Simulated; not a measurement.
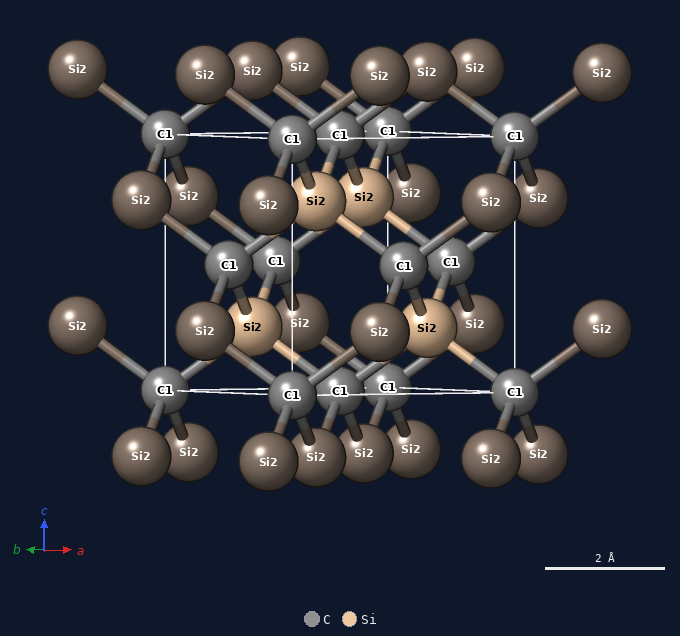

Figure 1. The structure (ball-and-stick view of the cell 4 times as large as that of the calculation, set on its symmetry axes, seen at an oblique angle; neighbours outside the cell are drawn fainter; atoms are numbered from 1 in the order of the input). An atom can appear more than once, as a periodic image.

# Run report: SiC, single-point calculation

System: SiC (F-43m, 2 atoms in the cell).
Method: DFT PBE0, scalar-relativistic, plane waves, PAW, no spin polarisation.

Figures and captions count atoms from 1; the log counts them from 0 in places.

### Input file
```yaml
crystal:
  lattice:
    - [0.0, 2.1611285257, 2.1611285257]
    - [2.1611285257, 0.0, 2.1611285257]
    - [2.1611285257, 2.1611285257, 0.0]
  atoms:
    - { symbol: C, position: [0.0, 0.0, 0.0] }
    - { symbol: Si, position: [0.25, 0.25, 0.25] }
basis:
  ecutwfc: 420
kpoints:
  mp_grid: { grid: [6, 6, 6] }
hamiltonian:
  xc: pbe0
scf:
  occupations: { method: gaussian, width: 0.05 }
output:
  forces: true
  stress: true
  eigenvalues: true
```

Run on 4 threads of Intel Xeon (Granite Rapids), 32 GiB of memory available, shared host.

Launched with:
```bash
dft run input.yaml --threads 4 --pin off --max-ram 12288MiB --backend cpu --events-out ev --progress --plain --runs-dir out
```

### Output
```
Warning: output.stress: scf.convergence.dr2_threshold = 1e-7 eV (the SCF's general default) is looser than the 2e-10 eV advised for a printed stress (1e-10 eV for each atom of the cell: 2). What an SCF threshold leaves in a stress goes as its square root, and in the free energy as the threshold itself, and one threshold admits the most on a small cell: of the crystals measured, under no hybrid functional and no lock of the moments, on runs that ended without the residual-converged pass, on stresses that held no estimate of that error, the worst erred by over 100 MPa in a component at 1e-7 eV an atom and by under 5 at 1e-10. Set scf.convergence.dr2_threshold to 2e-10 eV or tighter. The threshold is an SCF's pass mark: one that does not reach it within its budget of iterations ends unconverged, or closes short of it on a stop that the run arms, and scf.convergence.dr2_threshold's page says what that costs each kind of run
Warning: output.stress: scf.exx.energy_threshold = 1e-6 eV is looser than the 2e-8 eV advised for a stress under a hybrid functional (1e-8 eV for each atom of the cell: 2). Every SCF of the exchange loop can meet its threshold on dr2 while the loop round them stops early: no threshold on dr2 bounds what that leaves in the stress. Set scf.exx.energy_threshold to 2e-8 eV or tighter. The threshold is the loop's pass mark: a loop that does not reach it within its budget of cycles ends unconverged, and scf.exx.energy_threshold's page has the law
Engine: dft, x86_64-unknown-linux-gnu
Pseudopotentials: kind: paw
Pseudopotential: C, paw, valence charge 4, recommended cutoff 420 eV (normal), C.paw
Pseudopotential: Si, paw, valence charge 4, recommended cutoff 420 eV (normal), Si.paw
Functional definition: PBE0
  parameter a = 0.25
  parameter kappa = 0.804
  parameter beta = 0.06672455060314922
  exchange = (1 - a)*pbe_x(kappa = kappa, mu = beta*pi^2/3) + a*exact_x
  correlation = pbe_c(beta = beta)
Crystal: 2 atoms, lattice volume = 20.187 Å³
Basis set: ecut = 420 eV, 411 PW (Γ), exchange–correlation on 48×48×48 points (8 copies of the dense FFT grid, shifted against one another)
Bands: 8, of which v1, the nominal top of the filled ones, is band 4 counted from 1 (3 counted from 0)
Symmetry: 24 space group operations
Space group: F-43m (ITA 216), of the structure as read, at distance tolerance 2.7e-5 Å
k-points: 16 of 216 (time reversal used)
Non-local potential: C, projectors of the file, l = 0: 2, l = 1: 2, l = 2: 1
Non-local potential: Si, projectors of the file, l = 0: 2, l = 1: 2, l = 2: 2
PAW form: soft (Blöchl's): semilocal exchange-correlation on the pseudo side does not see the compensation charge
PAW frozen core: C, regenerated for the run's functional, and the local potential with it (the file was generated under x = pbe(κ = 0.804, μ = 0.2195149727645171), c = pbe(β = 0.06672455060314922))
PAW frozen core: Si, regenerated for the run's functional, and the local potential with it (the file was generated under x = pbe(κ = 0.804, μ = 0.2195149727645171), c = pbe(β = 0.06672455060314922))
PAW one-centre angular grid: C, 110 points (default); XC on 64 Gauss nodes
PAW one-centre angular grid: Si, 110 points (default); XC on 64 Gauss nodes
Initial density: superposition of atomic densities (neutral atoms: chi_scale 0, normalization atom), corrected by the library's trained network
Initial wavefunctions: pseudopotential atomic-orbital guess
Functional: x = pbe(κ = 0.804, μ = 0.2195149727645171), c = pbe(β = 0.06672455060314922), warm-up for x = 0.75 pbe(κ = 0.804, μ = 0.2195149727645171) + 0.25 exact, c = pbe(β = 0.06672455060314922)
SCF iter   1: F=—  HF=-887.122316 eV  |F-HF|=—  |Δ(HF+E_count)|=         —  Δρ=1.34e-3  dr2=2.21e-4  ethr=1.77e-3  ⟨swp⟩=6.4  Hψ=610  notcnv=0
preconditioner: auto → none  [insulator: Δε(μ)=1.315 eV  Ē_g=14.271 eV  σ=0.050 eV  W_gap=1.00  n_scr=0 (ndim 8)  ℏωp=23.4 eV  f_vac=0.000  D(μ)=0.00/eV (n_scr^D=0)]
iter 2 solved again at ethr=2.06e-7 eV; its pass at ethr=2.76e-6 eV (dr2=1.65e-5 eV) is discarded
SCF iter   2: F=-887.122467 eV  HF=-887.122421 eV  |F-HF|=4.59e-5  |Δ(HF+E_count)|=   1.05e-4  Δρ=5.50e-4  dr2=1.69e-5  ethr=2.06e-7  ⟨swp⟩=2.0  Hψ=485  notcnv=0
SCF 1 stopped early in 2 iterations: F = -887.122467 eV  dr2 = 1.69e-5
  greatest PAW one-centre occupation: 0.648 electrons in one spin orbital (limit 2), on the C atom at site 0 (counted from 0), in its partial waves of l = 0
Initial density: handed on by an earlier stage of this run
Initial wavefunctions: those handed on with the density
Functional: x = 0.75 pbe(κ = 0.804, μ = 0.2195149727645171) + 0.25 exact, c = pbe(β = 0.06672455060314922)
Frozen-core exchange: fock
SCF iter   1: F=—  HF=-888.009156 eV  |F-HF|=—  |Δ(HF+E_count)|=         —  Δρ=5.45e-3  dr2=3.67e-3  ethr=2.11e-6  ⟨swp⟩=6.4  Hψ=655  notcnv=0
preconditioner: auto → none  [insulator: Δε(μ)=2.900 eV  Ē_g=17.032 eV  σ=0.050 eV  W_gap=1.00  n_scr=0 (ndim 8)  ℏωp=23.4 eV  f_vac=0.000  D(μ)=0.00/eV (n_scr^D=0)]
SCF iter   2: F=—  HF=-888.007755 eV  |F-HF|=—  |Δ(HF+E_count)|=   1.40e-3  Δρ=2.55e-3  dr2=9.99e-4  ethr=2.11e-6  ⟨swp⟩=3.1  Hψ=257  notcnv=0
SCF iter   3: F=—  HF=-888.010493 eV  |F-HF|=—  |Δ(HF+E_count)|=   2.74e-3  Δρ=7.88e-4  dr2=1.43e-4  ethr=2.11e-6  ⟨swp⟩=3.3  Hψ=258  notcnv=0
SCF iter   4: F=—  HF=-888.010453 eV  |F-HF|=—  |Δ(HF+E_count)|=   4.05e-5  Δρ=2.12e-4  dr2=1.58e-5  ethr=1.55e-6  ⟨swp⟩=3.0  Hψ=230  notcnv=0
SCF iter   5: F=-888.010493 eV  HF=-888.010494 eV  |F-HF|=1.31e-6  |Δ(HF+E_count)|=   4.15e-5  Δρ=1.25e-4  dr2=2.96e-6  ethr=1.13e-7  ⟨swp⟩=3.1  Hψ=285  notcnv=0
SCF 2 stopped early in 5 iterations: F = -888.010493 eV  dr2 = 2.96e-6
hybrid outer 1: dexx = +3.486e-3 eV, tail = 8.92e-6 eV
Frozen-core exchange: fock
SCF iter   1: F=—  HF=-888.010488 eV  |F-HF|=—  |Δ(HF+E_count)|=         —  Δρ=4.50e-5  dr2=4.16e-7  ethr=5.58e-7  ⟨swp⟩=4.4  Hψ=348  notcnv=0
preconditioner: auto → none  [insulator: Δε(μ)=2.940 eV  Ē_g=17.037 eV  σ=0.050 eV  W_gap=1.00  n_scr=0 (ndim 8)  ℏωp=23.4 eV  f_vac=0.000  D(μ)=0.00/eV (n_scr^D=0)]
SCF iter   2: F=—  HF=-888.010488 eV  |F-HF|=—  |Δ(HF+E_count)|=   1.16e-7  Δρ=8.68e-6  dr2=1.40e-8  ethr=5.12e-9  ⟨swp⟩=3.0  Hψ=224  notcnv=0
SCF iter   3: F=-888.010488 eV  HF=-888.010488 eV  |F-HF|=3.41e-12  |Δ(HF+E_count)|=   1.04e-9  Δρ=2.38e-6  dr2=7.96e-9  ethr=1.02e-10  ⟨swp⟩=3.1  Hψ=260  notcnv=0
SCF 3 converged in 3 iterations: F = -888.010488 eV  dr2 = 7.96e-9
  Residual-converged pass: ⟨swp⟩=3.0  Hψ=236  notcnv=0  max |occ|·‖R‖ = 2.2e-6 eV (tolerance 2.4e-6 eV)  dr2=7.99e-9  dr2_onsite=2.32e-11  max |Δocc| = 0.0e0
```

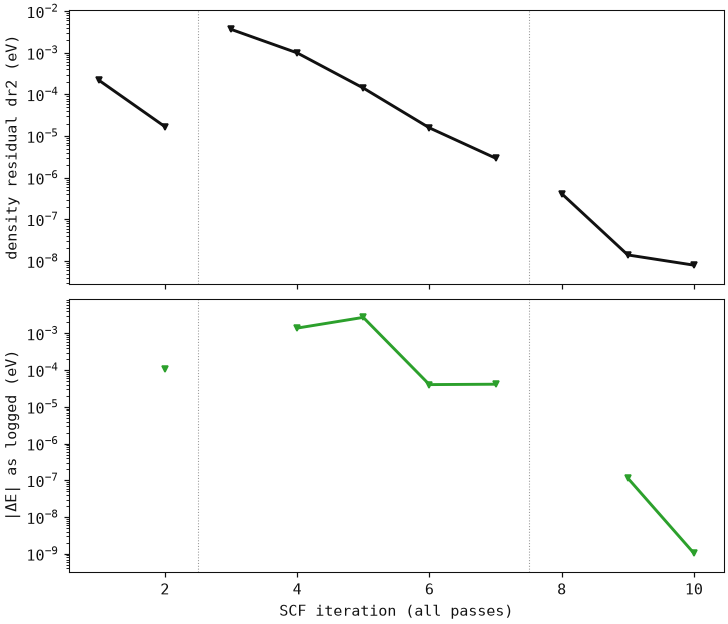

Figure 2. Convergence of the self-consistent field: density residual dr2 and size of the energy change against the SCF iteration. The run starts with a semilocal functional; after that each stretch between dotted lines is one SCF of the hybrid functional between two exact rebuilds of the exchange operator by the outer loop. Early passes are stopped at a loose threshold. The passes take 2, 5 and 3 iterations.

```
hybrid outer 2: dexx = +5.124e-8 eV, tail = 1.71e-8 eV, Δε = 2.07e-3 eV (about 1.59e-4 eV left of the loop's levels)
hybrid SCF converged: 2 outer / 8 inner (+2 warm-up), last move |dexx| = 5.12e-8 eV, tail = 1.71e-8 eV
Stability not checked: this state was not tested for a lower state beside it, because the functional holds exact exchange (a hybrid, or Hartree-Fock), whose exchange loop this test does not read (fock_operator; see scf.lower_state_search)
Free energy (F): -888.010488 eV
Frozen-core exchange: fock
Harris-Foulkes:  -888.010488 eV  (|F-HF|=3.41e-12)
Internal energy: -888.010488 eV  (E = F + TS)
E sigma→0 (E₀):  -888.010488 eV
Fermi energy:    10.273268 eV
--- Per-component energies (eV) ---
  E_band       = 17.780573
  E_kinetic    = 137.162031
  E_local      = -101.941192  (includes V_loc(G=0)·N_el)
  E_nonlocal   = 50.901907
  E_hartree    = 31.957271
  E_xc         = -82.207414
  E_vxc        = -85.500263  (∫ρ·V_xc dr)
  E_exx        = -18.615661  (= α·E_x^exact, valence–valence)
  E_paw        = -618.054834  (= ΣΔE_a)
  E_vpaw       = -9.525099  (= ΣTr[D̂ρ^β])
  E_aug_tail   = 0.000014  (compensation charges beyond the density's cutoff)
  E_ewald      = -287.138802
  E_core_change = -0.073806  (= ΣΔE_core)
  E_smearing   = -0.000000  (= −TS)
  E_closure    = -0.000001  (closes the sum)
  Σ components = -888.010488   (vs F -888.010488, Δ=0.00e0)
--- Forces (eV/Å), atoms counted from 1 ---
  atom   1  C      0.00000000    -0.00000000     0.00000000
  atom   2  Si    -0.00000000     0.00000000     0.00000000
  max |Σ_I F_I| component: 1.48e-16 eV/Å
--- Stress (GPa, compression-positive) ---
        4.344722      -0.000000       0.000000
        0.000000       4.344722       0.000000
       -0.000000       0.000000       4.344722
  P = ⅓ Tr σ = 4.3447 GPa (43.447 kbar)
--- Band table (eV; the first three rows and the last of 16) ---
  k-point 0: bands = ["-8.4316", "8.8036", "8.8036", "8.8036", "17.3804", "18.3392", "18.3392", "18.3392"]
  k-point 1: bands = ["-7.8339", "6.1831", "8.4428", "8.4428", "17.3824", "18.9132", "18.9132", "19.5983"]
  k-point 2: bands = ["-6.1414", "1.9018", "7.8713", "7.8713", "16.6823", "18.6333", "18.6333", "21.2170"]
  k-point 15: bands = ["-2.7031", "0.7298", "3.7653", "3.9580", "14.6081", "18.0396", "22.2184", "23.7037"]
```

### Summary

| quantity | value |
| --- | --- |
| outcome | converged |
| space group (tolerance 0.01 Å) | F-43m (216) |
| electrons treated | 8 |
| free energy | −888.0105 eV |
| Fermi energy | 10.273 eV |
| gap on the k-point mesh | 2.94 eV |
| pressure | 4.34 GPa |
| largest force (length of the vector) | under 0.001 eV/Å |
| wall time | 2.5 s (CPU time 7.5 s) |
| peak memory | 0.63 GiB |

Warnings of the run: the exchange loop's threshold is looser than advised for the stress; the SCF threshold is looser than advised for the printed stress.
